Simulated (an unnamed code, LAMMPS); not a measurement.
# Molecular dynamics of a frame of liquid 54SiO2-18Na2O-14BaO-14ZnO (mol %) from 2500 K, run at 600 K (76 atoms), part 3 of 3

Wanted: a short trajectory of a frame of liquid 54SiO2-18Na2O-14BaO-14ZnO (mol %) from 2500 K, run at 600 K (76 atoms) with its pair distributions.

unnamed code; Kohn-Sham DFT, PBEsol, PAW (set soft_2), plane waves.

The cell: 15 Si, 10 Na, 4 Ba, 4 Zn and 43 O. The starting topology of bonds comes from the classical model. The cell was made at 2500 K but the dynamics is set to 600 K: the trajectory isn't one at 2500 K. Sampling is at Γ alone, for a cell whose shortest periodic width is 10 Å. No spin–orbit coupling is included.

So far, density (g/cm³): step 4 (distances and neighbours late in the run) 3.23.

### 5. Single point at the last frame

The last frame is solved again with fuller output, to read the electronic structure of a thermally displaced geometry.

input.yaml reads:

```yaml
crystal:
  lattice:
    - [10.3383, 0.0, 0.0]
    - [0.0, 10.3383, 0.0]
    - [0.0, 0.0, 10.3383]
  atoms:
    - { symbol: Si, position: [0.76624, 0.00424, 0.09119] }
    - { symbol: Si, position: [0.48534, 0.14236, 0.12401] }
    - { symbol: Si, position: [0.76621, 0.961, 0.82611] }
    - { symbol: Si, position: [0.39684, 0.62405, 0.07276] }
    - { symbol: Si, position: [0.96728, 0.60435, 0.54248] }
    - { symbol: Si, position: [0.28252, 0.90248, 0.08535] }
    - { symbol: Si, position: [0.52661, 0.10608, 0.41099] }
    - { symbol: Si, position: [0.44511, 0.94317, 0.83362] }
    - { symbol: Si, position: [0.30706, 0.48192, 0.82003] }
    - { symbol: Si, position: [0.92589, 0.46524, 0.0734] }
    - { symbol: Si, position: [0.90167, 0.38461, 0.75622] }
    - { symbol: Si, position: [0.05577, 0.89673, 0.54409] }
    - { symbol: Si, position: [0.67709, 0.59847, 0.45404] }
    - { symbol: Si, position: [0.25034, 0.00236, 0.37077] }
    - { symbol: Si, position: [0.9162, 0.12736, 0.65293] }
    - { symbol: Na, position: [0.27093, 0.30681, 0.24363] }
    - { symbol: Na, position: [0.64902, 0.86597, 0.54687] }
    - { symbol: Na, position: [0.55694, 0.4875, 0.24061] }
    - { symbol: Na, position: [0.7989, 0.32654, 0.31094] }
    - { symbol: Na, position: [0.69766, 0.29466, 0.96569] }
    - { symbol: Na, position: [0.99031, 0.86667, 0.19446] }
    - { symbol: Na, position: [0.32428, 0.10687, 0.6191] }
    - { symbol: Na, position: [0.04299, 0.30448, 0.41711] }
    - { symbol: Na, position: [0.13575, 0.57606, 0.2211] }
    - { symbol: Na, position: [0.5377, 0.83652, 0.23416] }
    - { symbol: Ba, position: [0.3298, 0.68527, 0.5571] }
    - { symbol: Ba, position: [0.07245, 0.17971, 0.96776] }
    - { symbol: Ba, position: [0.60383, 0.66296, 0.81366] }
    - { symbol: Ba, position: [0.06386, 0.73069, 0.84846] }
    - { symbol: Zn, position: [0.84899, 0.05379, 0.37181] }
    - { symbol: Zn, position: [0.57883, 0.36496, 0.60329] }
    - { symbol: Zn, position: [0.4088, 0.264, 0.88468] }
    - { symbol: Zn, position: [0.74477, 0.66384, 0.13415] }
    - { symbol: O, position: [0.20956, 0.55367, 0.73096] }
    - { symbol: O, position: [0.22381, 0.90364, 0.25481] }
    - { symbol: O, position: [0.57283, 0.65966, 0.55983] }
    - { symbol: O, position: [0.18622, 0.13928, 0.36244] }
    - { symbol: O, position: [0.65745, 0.02952, 0.38949] }
    - { symbol: O, position: [0.35266, 0.51606, 0.17922] }
    - { symbol: O, position: [0.97208, 0.23414, 0.74295] }
    - { symbol: O, position: [0.81716, 0.64692, 0.53248] }
    - { symbol: O, position: [0.0283, 0.38278, 0.15623] }
    - { symbol: O, position: [0.61313, 0.04649, 0.10171] }
    - { symbol: O, position: [0.03608, 0.54265, 0.41953] }
    - { symbol: O, position: [0.9674, 0.49255, 0.66366] }
    - { symbol: O, position: [0.25234, 0.34461, 0.88062] }
    - { symbol: O, position: [0.343, 0.07715, 0.11078] }
    - { symbol: O, position: [0.40599, 0.00166, 0.41604] }
    - { symbol: O, position: [0.77791, 0.06231, 0.7044] }
    - { symbol: O, position: [0.67115, 0.443, 0.47731] }
    - { symbol: O, position: [0.48142, 0.19333, 0.28016] }
    - { symbol: O, position: [0.347, 0.60016, 0.92382] }
    - { symbol: O, position: [0.85657, 0.09517, 0.18599] }
    - { symbol: O, position: [0.46817, 0.44132, 0.75178] }
    - { symbol: O, position: [0.02903, 0.00734, 0.66181] }
    - { symbol: O, position: [0.60465, 0.93483, 0.85425] }
    - { symbol: O, position: [0.42157, 0.84729, 0.71277] }
    - { symbol: O, position: [0.38749, 0.88238, 0.96424] }
    - { symbol: O, position: [0.55904, 0.63391, 0.06129] }
    - { symbol: O, position: [0.94674, 0.91818, 0.43334] }
    - { symbol: O, position: [0.15037, 0.91171, 0.99937] }
    - { symbol: O, position: [0.82507, 0.04456, 0.94834] }
    - { symbol: O, position: [0.96085, 0.41885, 0.91033] }
    - { symbol: O, position: [0.19943, 0.90985, 0.49659] }
    - { symbol: O, position: [0.74379, 0.37835, 0.75657] }
    - { symbol: O, position: [0.82997, 0.81853, 0.78915] }
    - { symbol: O, position: [0.53231, 0.18453, 0.55804] }
    - { symbol: O, position: [0.77915, 0.42045, 0.1246] }
    - { symbol: O, position: [0.34916, 0.75048, 0.14775] }
    - { symbol: O, position: [0.92606, 0.6228, 0.08871] }
    - { symbol: O, position: [0.50411, 0.2683, 0.04187] }
    - { symbol: O, position: [0.89235, 0.18403, 0.51041] }
    - { symbol: O, position: [0.38573, 0.09715, 0.82597] }
    - { symbol: O, position: [0.66729, 0.6474, 0.31485] }
    - { symbol: O, position: [0.77927, 0.85438, 0.10616] }
    - { symbol: O, position: [0.04152, 0.74625, 0.59865] }
kpoints:
  mp_grid: { grid: [1, 1, 1] }
hamiltonian:
  xc: pbesol
scf:
  occupations: { method: fermi_dirac, width: 0.025 }
output:
  forces: true
  stress: true
  populations: true
  dos:
    method: { smearing: { sigma: 0.08 } }
    de: 0.1
    projected: { site_lists: { Ba: [Ba], Na: [Na], O: [O], Si: [Si], Zn: [Zn] } }
  eigenvalues: true
  write_density: true
  write_potential: true
  volumetric_format: npy
```

The run is started by

```bash
$ dft run input.yaml --threads 4 --pin off --max-ram 8192MiB --backend cpu --events-out ev --progress --plain --runs-dir out
```

Numbers of over 12 decimals in the logs are rounded to 6 here.

The program printed:

```text
[...]
Crystal: 76 atoms, lattice volume = 1104.962 Å³
Basis set: ecut = 420 eV, 21631 PW (Γ), exchange–correlation on 144×144×144 points (8 copies of the dense FFT grid, shifted against one another)
Bands: 324, of which v1, the nominal top of the filled ones, is band 248 counted from 1 (247 counted from 0)
Symmetry: 1 space group operations
[...]
k-points: 1
[...]
SCF iter   1: F=—  HF=-84845.133717 eV  |F-HF|=—  |Δ(HF+E_count)|=         —  Δρ=1.14e-2  dr2=1.18e0  ethr=1.77e-3  ⟨swp⟩=6.0  Hψ=1445  notcnv=0  defer=54
[...]
SCF iter  10: F=-84844.808163 eV  HF=-84844.808163 eV  |F-HF|=1.13e-7  |Δ(HF+E_count)|=   9.57e-7  Δρ=2.71e-6  dr2=9.59e-8  ethr=2.02e-11  ⟨swp⟩=21.0  Hψ=3093  notcnv=0
SCF 1 converged in 10 iterations: F = -84844.808163 eV  dr2 = 9.59e-8
[...]
SCF converged after 10 iterations
Free energy (F): -84844.808163 eV
[...]
Internal energy: -84844.808163 eV  (E = F + TS)
E sigma→0 (E₀):  -84844.808163 eV
Fermi energy:    5.743445 eV
[...]
--- Forces (eV/Å), atoms counted from 1 ---
  atom   1  Si    -0.18588227     1.47236224     1.68200456
  atom   2  Si     0.55297375    -0.92450545     1.48447812
  atom   3  Si    -1.25075468    -2.52562068    -1.22402166
  atom   4  Si     2.15586887    -1.88470773     1.27786811
  atom   5  Si    -0.26711417    -0.50038121     0.27487888
  atom   6  Si     0.57205216     0.39447899     0.91295927
  atom   7  Si     0.12897788     2.41094464     1.85237865
  atom   8  Si    -0.34895532     2.22137305    -0.03264643
  atom   9  Si     2.38363542    -1.30729896     0.09814700
  atom  10  Si    -1.78207359    -1.52079185    -0.00304448
  atom  11  Si    -1.27859993     1.08743652     1.92451911
  atom  12  Si    -4.46181333     0.51621920    -0.00133767
  atom  13  Si     1.28269132    -0.48854562     5.84016701
  atom  14  Si     0.35832827    -0.16707476    -0.31062162
[...]
atom  75  O     -0.03726929    -1.64252379     0.68187172
  atom  76  O      0.31824631    -0.82852438    -0.21099184
  max |Σ_I F_I| component: 1.97e-4 eV/Å
--- Stress (GPa, compression-positive) ---
       -2.755694      -0.257891       0.989647
       -0.257892      -2.743928      -0.915797
        0.989647      -0.915797      -0.862756
  P = ⅓ Tr σ = -2.1208 GPa (-21.208 kbar)
--- Band table (eV) ---
[...]
--- Löwdin populations: 76 sites ---
  site symbol       q [e]
     0     Si      2.4105
     1     Si      2.3995
     2     Si      2.4202
[...]
75      O      6.8432
  spilling = 0.011149 (of n_electrons = 496.000000)
```

The job ended after 14 s (4 threads of Arm Neoverse V2, shared host; peak memory 1.4 GiB; 52 s of CPU time).

The run gave:

| Property | Result |
| --- | --- |
| free energy | -84844.8082 eV |
| free energy per atom | -1116.3791 eV/atom |
| SCF cycles | 10 |
| pressure | -2.121 GPa |
| r.m.s. force component | 1.102 eV/Å |
| longest force | 5.999 eV/Å |
| Fermi energy | 5.743 eV |
| gap (highest filled to lowest empty level) | 2.894 eV |
| spilling of the projection | 0.01115 |

Length of the force by element:

```csv
element,coordination,atoms,mean length of the force (eV/Å),spread,least,most
Ba,all,4,0.701,0.404,0.0723,1.11
Na,all,10,0.469,0.302,0.220,1.29
O,all,43,1.44,0.837,0.207,3.58
Si,all,15,2.72,1.46,0.503,6.00
Zn,all,4,1.26,0.651,0.342,2.12
```

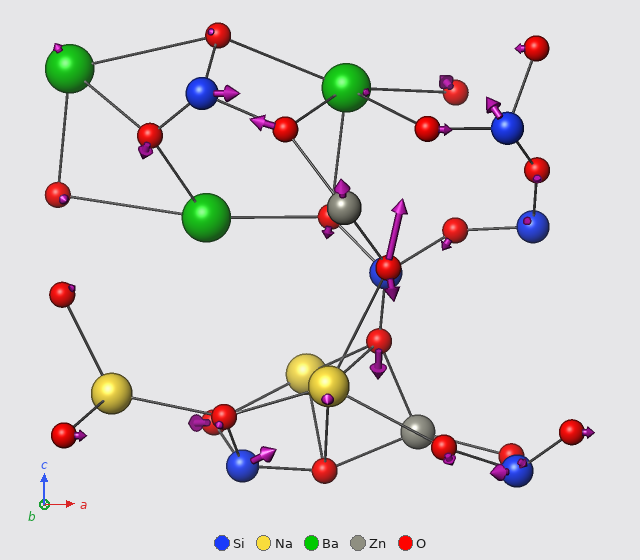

Forces as arrows; the longest in the cell is 6.00 eV/Å. Drawn is a slice 5 Å thick, seen along the normal of the ac plane.

Löwdin charges by element (they lack the spilled electrons, 0.073 e an atom on average):

```csv
element,coordination,atoms,mean charge (e),spread,least,most
Ba,all,4,1.84,0.0067,1.83,1.85
Na,all,10,0.782,0.0101,0.767,0.800
O,all,43,-0.912,0.0888,-1.06,-0.766
Si,all,15,1.57,0.0494,1.46,1.65
Zn,all,4,1.49,0.0115,1.47,1.51
```

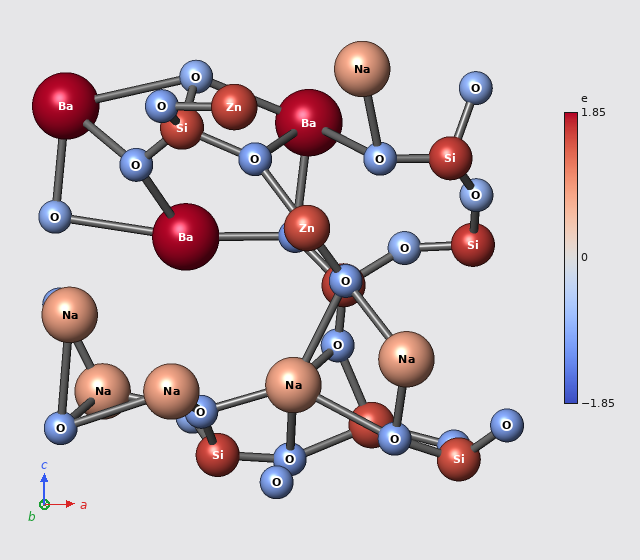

Atoms coloured by Löwdin charge. Drawn is a slice 5 Å thick, seen along the normal of the ac plane. Bonds to atoms that aren't drawn are left out.

States in the cell by windows of 1 eV, zero at the Fermi level; the larger projections on atomic orbitals stand beside the total:

```csv
from (eV),to (eV),total,O p,Si p,Zn d
-10,-9,9.7,6.4,0.8,0.1
-9,-8,8.2,5.6,0.9,0.3
-8,-7,23.8,14.9,2.8,4.1
-7,-6,41.5,17.8,2.3,19.1
-6,-5,42.7,27.6,2.7,8.6
-5,-4,44.9,35.9,2.1,3.2
-4,-3,48.4,42.7,1.2,1.9
-3,-2,59.1,54.0,1.0,2.0
-2,-1,13.4,12.5,0.1,0.3
-1,1,0.0,0.0,0.0,0.0
1,2,2.0,0.1,0.0,0.0
2,3,2.0,0.3,0.1,0.0
3,4,17.6,1.7,1.4,0.0
4,5,26.1,2.1,3.2,0.0
```

The curve was stored every 0.10 eV, coarse against its broadening of 0.08 eV, so these counts are rough.

Between -26 and -10 eV lie 176 more states.

The stored curve holds about 468 of the 496 electrons; the rest, give or take the few that broadening carries across the Fermi level, lie in deeper levels below its range.

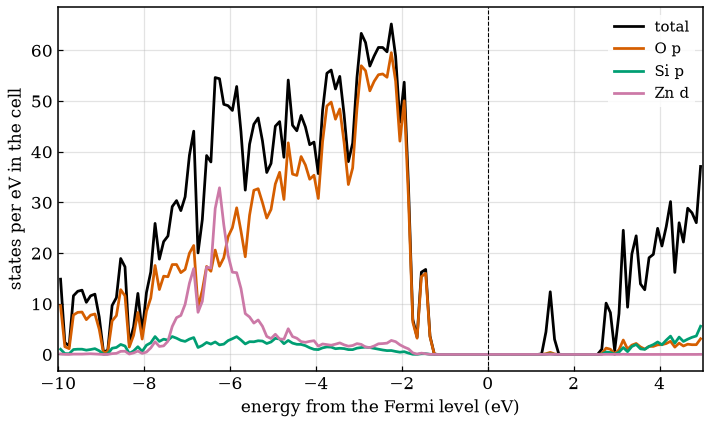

Total and projected density of states, with the broadening of the input.

The levels nearest the highest filled one (over half full), pooled over k-points and spins:

```csv
level less the highest filled one (eV),occupation
-0.502,2
-0.482,2
-0.443,2
-0.379,2
-0.0917,2
0,2
2.89,0
4.24,0
4.59,0
4.61,0
4.83,0
4.86,0
```

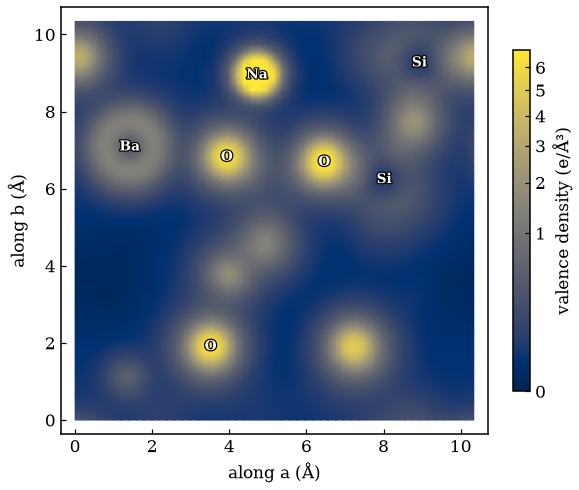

Valence density in the ab plane at fractional z = 0.542, with atoms of Si and Na and Ba and O within 0.2 Å of it. It is the smooth field of the valence electrons, not physical close to the nuclei. The map starts off the cell's origin, so that atoms lie inside it. The colour scale is stretched toward low values.

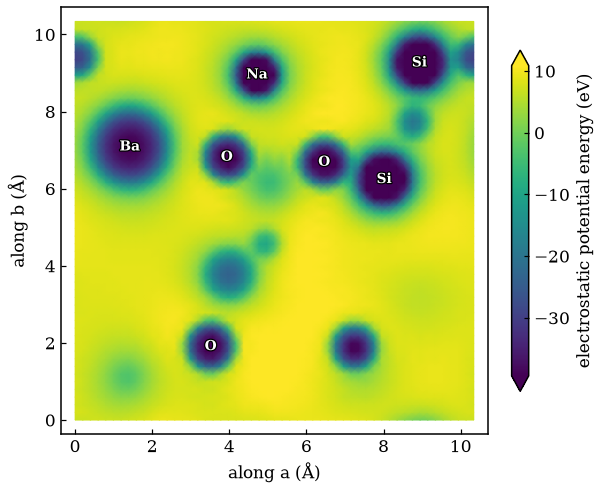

Electrostatic potential energy in the ab plane at fractional z = 0.542, with atoms of Si and Na and Ba and O within 0.2 Å of it. With pseudopotentials it is smooth inside the atoms' cores, unlike the true potential. The map starts off the cell's origin, so that atoms lie inside it.

Mean Löwdin charges: Ba +1.84, Na +0.78, O -0.91, Si +1.57, Zn +1.49 e (they miss 1.1 % of the electrons, so they add up to more than the cell's charge).

Local excerpt of 11 atoms (numbers count through the whole input) about O56, picked at random; x, y, z are measured from there.

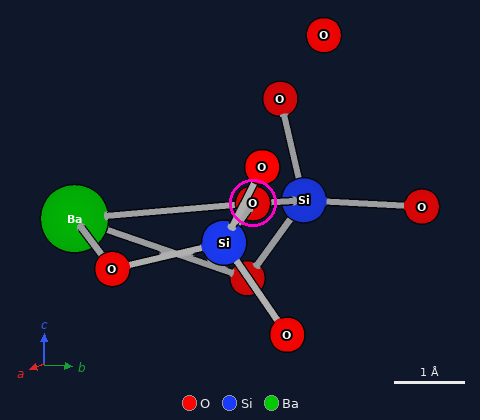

The atoms of the table, within 2.8 Å (arrows a, b, c point along x, y, z); some may hide others; the central atom is ringed.

```csv
atom,x,y,z,distance (Å),bonds,Löwdin charge (e),Fx,Fy,Fz (eV/Å)
O56,0.00,0.00,0.00,0.00,3,-0.81,2.00,0.48,-0.45
Si8,-1.65,0.09,-0.21,1.67,4,1.58,-0.35,2.22,-0.03
Si3,1.67,0.27,-0.29,1.72,4,1.58,-1.25,-2.53,-1.22
O57,-1.89,-0.91,-1.46,2.56,5,-1.01,-0.36,0.15,-0.21
O58,-2.25,-0.54,1.14,2.57,2,-0.80,0.60,-0.37,0.01
O66,2.33,-1.20,-0.67,2.71,3,-0.97,-0.90,1.68,0.99
O49,1.79,1.32,-1.55,2.71,3,-0.77,0.78,0.20,-0.06
O62,2.28,1.13,0.97,2.73,4,-0.82,0.04,0.41,-0.56
O43,0.09,1.15,2.56,2.81,4,-0.80,-1.02,0.28,0.35
O73,-2.26,1.68,-0.29,2.83,3,-1.01,0.69,-2.58,-0.94
Ba28,-0.01,-2.81,-0.42,2.84,7,1.83,0.54,-0.32,-0.10
```

The column of bonds counts only the pairs O-Si within 2.16 Å, O-Na within 3.09 Å, O-Ba within 3.29 Å, O-Zn within 2.50 Å; other neighbours, such as metal atoms beside each other in a compound, aren't counted, and periodic images can show an atom twice.

### 6. Summary of results

```json
{
 "mean temperature, second half": "867.2 K",
 "temperature swing, second half": "108.6 K",
 "slope of the conserved energy against time, by least squares": "-1.356 meV/atom/ps",
 "free energy per atom": "-1116.3791 eV/atom",
 "pressure": "-2.121 GPa",
 "r.m.s. force component": "1.102 eV/Å",
 "gap (highest filled to lowest empty level)": "2.894 eV",
 "wall time of the 2 DFT runs": "23 min"
}
```

What this shows: Over the second half of 277 fs the temperature averages 867 K, falling from about 987 to 732 K (means over the first and last quarter of that half). The conserved energy stays within 0.83 meV/atom, peak to peak. The mean temperature of 867 K lies well off the 600 K of the input, so the thermostat hasn't yet brought the run to equilibrium. The run spans 0.28 ps, too short for its means to be equilibrium values. Counting bonds to Si alone, not to Zn, 42 % of the oxygens join two of these atoms and 58 % one. Between filled and empty levels lie 2.89 eV (at Γ alone); a semilocal functional tends to put such gaps too low. In a disordered cell it changes from sample to sample and from frame to frame.

Caveats: The pressure of -2.1 GPa is that of one thermal frame at a volume set beforehand, without the kinetic term.

[Logs are printed without paths, hosts, clocks, repeated set-up lines and the standing remarks that a program may print on its own settings, such as how far it seeks lower states.]

[Hosts, paths, dates, database ids (printed as entryN), source tags and the programs' standing remarks are cut or masked in the printed files.]
